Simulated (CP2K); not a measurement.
# C2H5BFN (SMILES C=CB(N)F) at IPEA1-xTB

Aim: the vertical ionisation energy of C2H5BFN at IPEA1-xTB, from 2 runs. Input form: an ASE script.

The results are computed with CP2K 2026.2.

1 further run of the same task is left out (set aside as unsound or not needed).

### 1 The system as given

The species is C2H5BFN (10 atoms), meant as a singlet with charge 0. SMILES: `C=CB(N)F`. The shape is that of a GFN2-xTB optimisation. This is one conformer, not always the lowest.

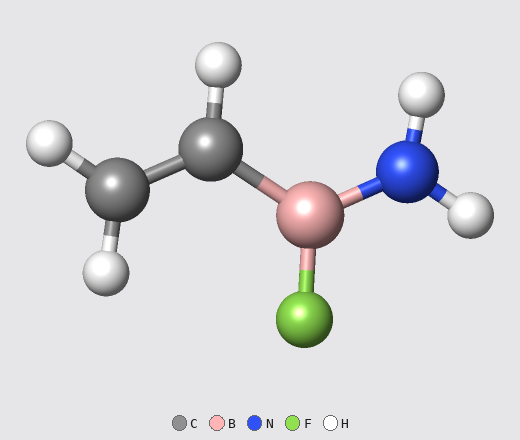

Viewed from a chosen angle; carbon grey, boron pink, nitrogen blue, fluorine green, hydrogen white.

### 2 Energy and gradient at IPEA1-xTB

File run.py:

```python
import numpy as np
from ase import Atoms
from ase.calculators.cp2k import CP2K

atoms = Atoms(['C', 'C', 'B', 'N', 'F', 'H', 'H', 'H', 'H', 'H'],
              positions=[(-0.931620, 0.323360, 1.614560),
                         (0.034270, -0.086140, 0.799690),
                         (-0.019790, 0.067640, -0.753690),
                         (1.000460, -0.353540, -1.597290),
                         (-1.089520, 0.630930, -1.337960),
                         (-1.821320, 0.792380, 1.226530),
                         (-0.881060, 0.211090, 2.686870),
                         (0.910540, -0.551760, 1.237330),
                         (0.950480, -0.246070, -2.595910),
                         (1.847550, -0.787900, -1.280150)])
atoms.set_cell([15.7, 13.6, 17.3])
atoms.center()
inp = """
&FORCE_EVAL
    METHOD Quickstep
    &DFT
        CHARGE 0
        MULTIPLICITY 1
        &QS
            METHOD XTB
            EPS_DEFAULT 1.0E-10
            &XTB
                GFN_TYPE TBLITE
                &TBLITE
                    METHOD IPEA1
                &END TBLITE
                CHECK_ATOMIC_CHARGES F
            &END XTB
        &END QS
        # isolated system
        &POISSON
            PERIODIC NONE
            POISSON_SOLVER ANALYTIC
        &END POISSON
        &SCF
            SCF_GUESS ATOMIC
            EPS_SCF 1.0E-06
            MAX_SCF 150
            ADDED_MOS 4
            &DIAGONALIZATION
                ALGORITHM STANDARD
            &END DIAGONALIZATION
            &MIXING
                METHOD DIRECT_P_MIXING
                ALPHA 0.4
            &END MIXING
            &SMEAR ON
                METHOD FERMI_DIRAC
                ELECTRONIC_TEMPERATURE [K] 300
            &END SMEAR
        &END SCF
        # extra output
        &PRINT
            &MOMENTS
                PERIODIC F
                REFERENCE COM
                MAX_MOMENT 1
            &END MOMENTS
            &MO ON
                ENERGIES T
                OCCUPATION_NUMBERS T
                NDIGITS 6
                &EACH
                    QS_SCF 0
                &END EACH
                ADD_LAST NUMERIC
            &END MO
            &HIRSHFELD OFF
            &END HIRSHFELD
        &END PRINT
    &END DFT
    &SUBSYS
    &END SUBSYS
&END FORCE_EVAL
"""
cp2k = CP2K(command="cp2k.psmp -s", label="molecule", inp=inp, basis_set=None, basis_set_file=None, potential_file=None, pseudo_potential=None, xc=None, cutoff=None, max_scf=None, charge=None, uks=False,
            force_eval_method=None, print_level="LOW", poisson_solver=None, stress_tensor=False)
atoms.calc = cp2k
print("E / eV:", round(atoms.get_potential_energy(), 6))
forces = atoms.get_forces()
print(np.array2string(forces, precision=5, suppress_small=True))
print("largest force / (eV/A): %.4f" % np.linalg.norm(forces, axis=1).max())
```

On the command line:

```
$ OMP_NUM_THREADS=1 python run.py
```

Standard output:

```text
E / eV: -503.244341
[[-0.23376  0.09106  0.20097]
 [ 0.08217 -0.00365 -0.40836]
 [ 0.06804 -0.07467  0.4971 ]
 [-0.18386  0.09149 -0.06399]
 [-0.46333  0.23522 -0.11291]
 [-0.22874  0.10039  0.14481]
 [-0.08655  0.03212  0.16182]
 [ 0.23716 -0.13643  0.23411]
 [ 0.24521 -0.07051 -0.58582]
 [ 0.56367 -0.265   -0.06774]]
largest force / (eV/A): 0.6390
```

molecule.out:

```text
CP2K| version string:                                       CP2K version 2026.2
 CP2K| Input file name                                              molecule.inp

[... 16 lines left out ...]
 *** WARNING in qs_kind_types.F:2330 :: Information provided in the input ***
[... 11 lines left out ...]
 *** WARNING in qs_kind_types.F:2330 :: Information provided in the input ***
[... 80 lines left out ...]
  Repulsive potential energy:                                   0.28563744926272
[... 4 lines left out ...]
  Electronic entropic energy:                                  -0.00000000000000
[... 5 lines left out ...]
 TB_DIPOLE| Dipole type                                             non-periodic
[... 3 lines left out ...]
 TB_DIPOLE| Derivative [a.u.]       0.00000000       0.00000000       0.00000000
[... 39 lines left out ...]
 -------------------------------------------------------------------------------
```

Wall time 1.9 s (1 thread of AMD EPYC 7R43 (Zen 3), shared host); peak memory 0.19 GiB.

### 3 The doublet cation, same level

File job.py:

```python
import numpy as np
from ase import Atoms
from ase.calculators.cp2k import CP2K

atoms = Atoms(['C', 'C', 'B', 'N', 'F', 'H', 'H', 'H', 'H', 'H'],
              positions=[(-0.931620, 0.323360, 1.614560),
                         (0.034270, -0.086140, 0.799690),
                         (-0.019790, 0.067640, -0.753690),
                         (1.000460, -0.353540, -1.597290),
                         (-1.089520, 0.630930, -1.337960),
                         (-1.821320, 0.792380, 1.226530),
                         (-0.881060, 0.211090, 2.686870),
                         (0.910540, -0.551760, 1.237330),
                         (0.950480, -0.246070, -2.595910),
                         (1.847550, -0.787900, -1.280150)])
atoms.set_cell([15.7, 13.6, 17.3])
atoms.center()
inp = """
&FORCE_EVAL
  METHOD QS
  &DFT
    CHARGE 1
    MULTIPLICITY 2
    LSD T
    &QS
      METHOD XTB
      EPS_DEFAULT 1.0E-10
      &XTB
        GFN_TYPE TBLITE
        &TBLITE
          METHOD IPEA1
        &END TBLITE
        CHECK_ATOMIC_CHARGES F
      &END XTB
    &END QS
    &POISSON
      PERIODIC NONE
      POISSON_SOLVER ANALYTIC
    &END POISSON
    &SCF
      SCF_GUESS ATOMIC
      EPS_SCF 1.0E-06
      MAX_SCF 150
      ADDED_MOS 8
      &DIAGONALIZATION
        ALGORITHM STANDARD
      &END DIAGONALIZATION
      &MIXING
        METHOD DIRECT_P_MIXING
        ALPHA 0.4
      &END MIXING
    &END SCF
    &PRINT
      &MOMENTS
        PERIODIC F
        REFERENCE COM
        MAX_MOMENT 1
      &END MOMENTS
      &MO ON
        ENERGIES T
        OCCUPATION_NUMBERS T
        NDIGITS 6
        &EACH
          QS_SCF 0
        &END EACH
        ADD_LAST NUMERIC
      &END MO
      &HIRSHFELD OFF
      &END HIRSHFELD
    &END PRINT
  &END DFT
  &SUBSYS
  &END SUBSYS
&END FORCE_EVAL
"""
calc = CP2K(command="cp2k.psmp -s", label="run", inp=inp, basis_set=None, basis_set_file=None, potential_file=None, pseudo_potential=None, xc=None, cutoff=None, max_scf=None, charge=None, uks=False,
            force_eval_method=None, print_level="LOW", poisson_solver=None, stress_tensor=False)
atoms.calc = calc
e = atoms.get_potential_energy()
f = atoms.get_forces()
print(f"energy = {e:.6f} eV")
print("forces (eV/angstrom):")
for s, v in zip(atoms.get_chemical_symbols(), f):
    print(f"{s:2s} {v[0]:10.5f} {v[1]:10.5f} {v[2]:10.5f}")
```

On the command line:

```
$ OMP_NUM_THREADS=1 python job.py
```

Standard output:

```text
energy = -488.213699 eV
forces (eV/angstrom):
C    -2.48502    1.04515    2.09975
C     2.39946   -0.99966   -2.16455
B    -1.64546    0.75342    0.35647
N     0.48378   -0.20933   -0.36946
F     0.39566   -0.22174    0.40931
H    -0.24430    0.12071    0.07584
H    -0.04051    0.00129    0.17500
H     0.20668   -0.11510    0.23951
H     0.17970   -0.01624   -0.79247
H     0.75002   -0.35850   -0.02939
```

run.out:

```text
CP2K| version string:                                       CP2K version 2026.2
 CP2K| Input file name                                                   run.inp

[... 16 lines left out ...]
 *** WARNING in qs_kind_types.F:2330 :: Information provided in the input ***
[... 11 lines left out ...]
 *** WARNING in qs_kind_types.F:2330 :: Information provided in the input ***
[... 91 lines left out ...]
  Repulsive potential energy:                                   0.28563744926272
[... 4 lines left out ...]
  Electronic entropic energy:                                  -0.00005886290679
[... 5 lines left out ...]
 TB_DIPOLE| Dipole type                                             non-periodic
[... 3 lines left out ...]
 TB_DIPOLE| Derivative [a.u.]       0.00000000       0.00000000       0.00000000
[... 49 lines left out ...]
 -------------------------------------------------------------------------------
```

Wall time 2.1 s (1 thread of AMD EPYC 7R43 (Zen 3), shared host); peak memory 0.18 GiB.

### 4 What came out

At IPEA1-xTB:

| quantity | value |
| --- | --- |
| singlet C2H5BFN: total energy | -18.49389 Eh |
| singlet C2H5BFN: dipole moment (from atomic charges alone) | 2.10 D |
| singlet C2H5BFN: HOMO energy | -12.06 eV |
| singlet C2H5BFN: LUMO energy | -6.48 eV |
| singlet C2H5BFN: HOMO–LUMO gap | 5.58 eV |
| doublet cation: total energy | -17.94152 Eh |
| doublet cation: HOMO energy (highest over α and β) | -18.24 eV |
| doublet cation: LUMO energy (lowest over α and β) | -17.97 eV |
| vertical ionisation energy (to the doublet cation) | 15.031 eV |

**Reading.** The vertical ionisation energy comes to 15.03 eV (347 kcal/mol). No empirical shift is applied, and without it xTB methods put this difference several eV too high. The dipole (singlet C2H5BFN) comes from point charges on the atoms alone, without atomic dipoles, so it is partial.
